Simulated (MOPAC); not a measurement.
# AlCl2 (SMILES [Cl][Al][Cl]): PM6

Aim: the adiabatic ionisation energy of AlCl2 at PM6, from 2 runs. 

Program for the calculation: MOPAC 23.2.5.

11 further runs of the same task are left out: 1 that didn't finish, 10 set aside as unsound or not needed.

**1. The structure to begin with**

AlCl2 has 3 atoms, charge 0, and is taken as a doublet. SMILES: `[Cl][Al][Cl]`. All atoms were displaced at random from a relaxed shape. The run starts from this shape.

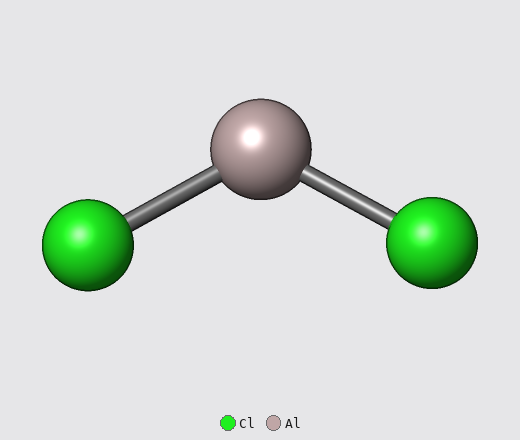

Viewed from a chosen angle; chlorine green, aluminium light grey.

**2. A structure relaxation at PM6**

Input file run.mop:

```
pm6 uhf gradients precise doublet disp cycles=300 gnorm=0.02 aux(precision=6) t=10m threads=1
AlCl2 optimise

Cl     1.381273     0.874131     0.843372
Al    -0.421708     0.534729    -0.166711
Cl    -0.952100    -1.441687    -0.680822
```

The run is started by

```
$ mopac run.mop
```

run.out:

```text
MOPAC v23.2.5
PM6 CALCULATION RESULTS
[...]
 *  GNORM      - EXIT WHEN GRADIENT NORM DROPS BELOW 0.020
[...]
           Empirical Formula: Cl2 Al  =     3 atoms
      MOLECULAR POINT GROUP   :   C2v
[...]
 CYCLE:     1 TIME:   0.016 TIME LEFT: 10.00M  GRAD.:    29.168 HEAT: -59.30558
[...]
 CYCLE:     9 TIME:   0.004 TIME LEFT: 10.00M  GRAD.:     0.008 HEAT: -59.90501
[...]
     SCF FIELD WAS ACHIEVED
[...]
                              SUM =        -59.90501 KCAL/MOL = FINAL HEAT OF FORMATION
          TOTAL ENERGY            =       -562.43977 EV
          ELECTRONIC ENERGY       =       -980.33874 EV
          CORE-CORE REPULSION     =        417.89897 EV
          COSMO AREA              =        111.52 SQUARE ANGSTROMS
          COSMO VOLUME            =         99.34 CUBIC ANGSTROMS
          GRADIENT NORM           =          0.00777          =       0.00449 PER ATOM
          IONIZATION POTENTIAL    =          8.948624 EV
          ALPHA SOMO LUMO (EV)    =         -8.949  0.009
          BETA  SOMO LUMO (EV)    =        -11.312 -1.874
          NO. OF ALPHA ELECTRONS  =          9
          NO. OF BETA  ELECTRONS  =          8
          MOLECULAR WEIGHT        =         97.8875         POINT GROUP:  C2v
[...]
                             CARTESIAN COORDINATES
   1   Cl        1.378941978     0.904033057     0.845574111
   2   Al       -0.390536587     0.486951883    -0.155450304
   3   Cl       -0.976962369    -1.429909144    -0.692847744
           Empirical Formula: Cl2 Al  =     3 atoms
      MOLECULAR POINT GROUP   :   C2v
[...]
              NET ATOMIC CHARGES AND DIPOLE CONTRIBUTIONS
  ATOM NO.   TYPE          CHARGE      No. of ELECS.   s-Pop       p-Pop       d-Pop
    1         Cl          -0.269967        7.2700     1.98872     5.27755     0.00370
    2         Al           0.539931        2.4601     1.22214     1.20563     0.03230
    3         Cl          -0.269964        7.2700     1.98872     5.27754     0.00370
 DIPOLE           X         Y         Z       TOTAL
 POINT-CHG.    -1.534     1.945    -0.601     2.549
 HYBRID         0.434    -0.550     0.170     0.721
 SUM           -1.100     1.395    -0.431     1.828
[...]
                    (S**2)  =    0.755466
[...]
 * JOB ENDED NORMALLY *
[...]
```

Run time: 0.1 s. Hardware: 1 thread of Arm Neoverse N1, shared host.

The path in brief:

| step | energy from the first frame kept (eV) | largest force (eV/Å) |
| --- | --- | --- |
| 0 | 0.0000 | 0.8460 |
| 1 | -0.0096 | 0.8518 |
| 2 | -0.0217 | 0.2073 |
| 3 | -0.0229 | 0.1173 |
| 4 | -0.0236 | 0.0983 |
| 5 | -0.0257 | 0.0865 |
| 6 | -0.0260 | 0.0293 |
| 7 | -0.0260 | 0.0099 |
| 8 | -0.0260 | 0.0002 |

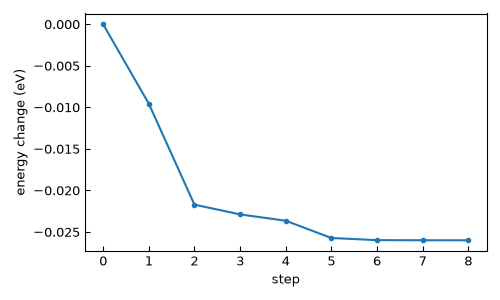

Energy along the run.

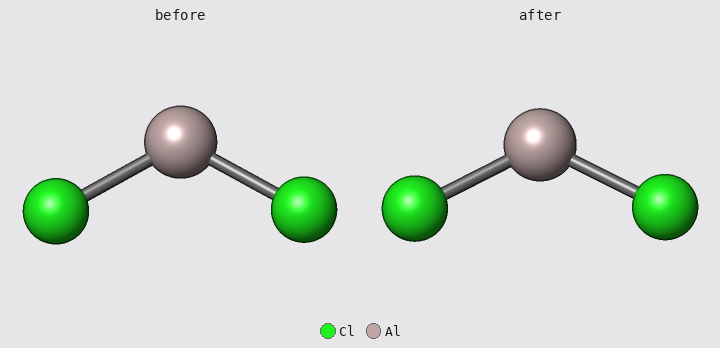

Before and after, at one scale.

After the run. Bond lengths: Cl1–Al2 2.075 Å, Al2–Cl3 2.075 Å. Angles: Cl1–Al2–Cl3 123.5°.

**3. The singlet cation: a geometry optimisation at PM6**

Input file job.mop:

```
PM6 DISP GNORM=0.05 CYCLES=300 CHARGE=1 AUX(PRECISION=9) THREADS=1
optimise of AlCl2

Cl     1.378942 +1     0.904033 +1     0.845574 +1
Al    -0.390537 +1     0.486952 +1    -0.155450 +1
Cl    -0.976962 +1    -1.429909 +1    -0.692848 +1
```

The run is started by

```
$ mopac job.mop
```

job.out:

```text
MOPAC v23.2.5
PM6 CALCULATION RESULTS
[...]
 *  GNORM      - EXIT WHEN GRADIENT NORM DROPS BELOW 0.050
[...]
           Empirical Formula: Cl2 Al  =     3 atoms
      MOLECULAR POINT GROUP   :   C2v
[...]
 CYCLE:     1 TIME:   0.008 TIME LEFT:  2.00D  GRAD.:   121.772 HEAT:  138.3977
[...]
 CYCLE:    12 TIME:   0.004 TIME LEFT:  2.00D  GRAD.:     0.018 HEAT:  111.7543
[...]
     SCF FIELD WAS ACHIEVED
[...]
                              SUM =        111.75426 KCAL/MOL = FINAL HEAT OF FORMATION
          TOTAL ENERGY            =       -554.99592 EV
          ELECTRONIC ENERGY       =       -971.69469 EV
          CORE-CORE REPULSION     =        416.69877 EV
          COSMO AREA              =        109.12 SQUARE ANGSTROMS
          COSMO VOLUME            =         96.53 CUBIC ANGSTROMS
          GRADIENT NORM           =          0.01755          =       0.01014 PER ATOM
          IONIZATION POTENTIAL    =         17.301845 EV
          HOMO LUMO ENERGIES (EV) =        -17.302 -5.830
          NO. OF FILLED LEVELS    =          8
          MOLECULAR WEIGHT        =         97.8875         POINT GROUP:  D*h
[...]
                             CARTESIAN COORDINATES
   1   Cl        1.292750079     1.222199495     0.835949462
   2   Al        0.021393533    -0.035268106     0.005980178
   3   Cl       -1.250131006    -1.292499891    -0.824052301
           Empirical Formula: Cl2 Al  =     3 atoms
      MOLECULAR POINT GROUP   :   D*h
[...]
              NET ATOMIC CHARGES AND DIPOLE CONTRIBUTIONS
  ATOM NO.   TYPE          CHARGE      No. of ELECS.   s-Pop       p-Pop       d-Pop
    1         Cl           0.009085        6.9909     1.98695     4.99928     0.00468
    2         Al           0.981819        2.0182     0.88125     1.09037     0.04656
    3         Cl           0.009096        6.9909     1.98695     4.99927     0.00468
 DIPOLE           X         Y         Z       TOTAL
 POINT-CHG.     0.000    -0.000     0.000     0.001
 HYBRID         0.000    -0.000     0.000     0.000
 SUM            0.000    -0.001     0.000     0.001
[...]
 * JOB ENDED NORMALLY *
[...]
```

Wall time 0.08 s (1 thread of Arm Neoverse N1, shared host).

Steps, from the record of the run:

| step | energy from the first frame kept (eV) | largest force (eV/Å) |
| --- | --- | --- |
| 0 | 0.0000 | 3.7847 |
| 1 | -0.2511 | 4.7825 |
| 2 | -0.3524 | 4.6839 |
| 3 | -0.5945 | 2.0527 |
| 4 | -0.7721 | 1.4254 |
| 5 | -1.0033 | 1.0346 |
| 6 | -1.1207 | 0.7765 |
| 7 | -1.1474 | 0.5089 |
| 8 | -1.1548 | 0.0710 |
| 9 | -1.1553 | 0.0757 |
| 10 | -1.1554 | 0.0063 |
| 11 | -1.1554 | 0.0006 |

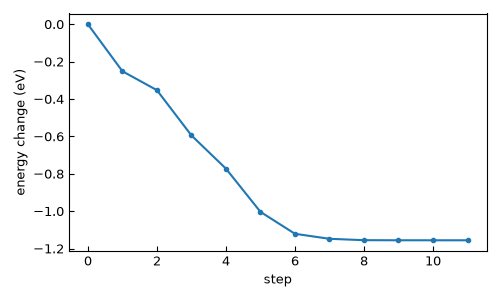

Energy along the run.

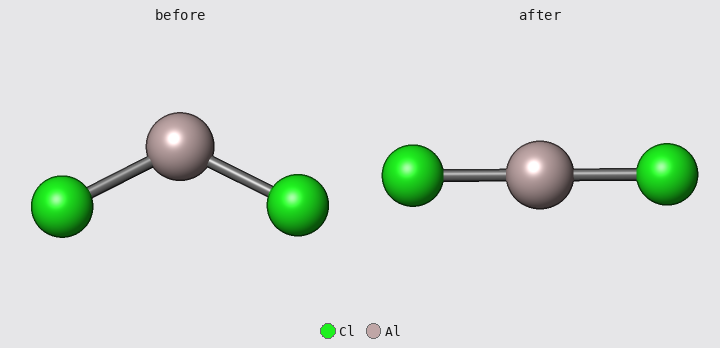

Before and after, at one scale.

After the run. Bond lengths: Cl1–Al2 1.971 Å, Al2–Cl3 1.971 Å. Angles: Cl1–Al2–Cl3 180.0°.

**4. What came out**

Level: PM6.

| quantity | value |
| --- | --- |
| run 1, PM6: total energy at the end | -20.66928 Eh |
| run 1, PM6: dipole moment | 1.83 D |
| run 1, PM6: HOMO energy (over α and β) | -8.95 eV |
| run 1, PM6: LUMO energy (over α and β) | -1.87 eV |
| run 1, PM6: heat of formation | -59.9 kcal/mol |
| run 1, PM6: ⟨S²⟩ | 0.755 |
| singlet cation: total energy at the end | -20.39572 Eh |
| singlet cation: HOMO energy | -17.30 eV |
| singlet cation: LUMO energy | -5.83 eV |
| singlet cation: HOMO–LUMO gap | 11.47 eV |
| singlet cation: heat of formation | 111.8 kcal/mol |
| adiabatic ionisation energy (to the singlet cation, no zero-point term) | 7.444 eV |

The adiabatic ionisation energy (to the singlet cation, no zero-point term) is 7.44 eV (172 kcal/mol). The optimisation (run 1, PM6) took 8 steps and changed the energy by -0.026 eV. The optimisation (singlet cation) took 11 steps and changed the energy by -1.155 eV.
